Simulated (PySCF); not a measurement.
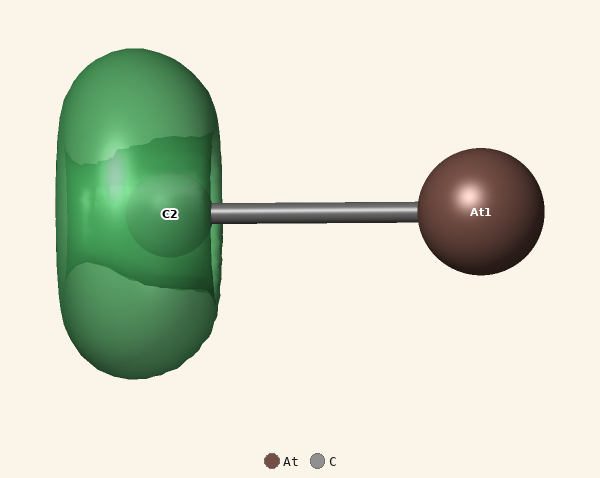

AtC (charge −1, triplet). Isosurface of the ELF at 0.85 (green), seen from one side. Only the valence region is drawn (cores and ρ < 0.01 e/Å³ removed).

Core potentials replace the inner electrons of At.

Method: PBE0/def2-SVPD, non-relativistic Hamiltonian with scalar-relativistic core potentials where named, at a bond length of 2.392 Å in PySCF 2.14.0.

Question: Describe the localisation domains.

Answer: The surface consists of one ring or bowl of non-bonding electrons around C.

Values along some short contacts:
C–At (2.39 Å): the ELF peaks at about 0.65 between the atoms.
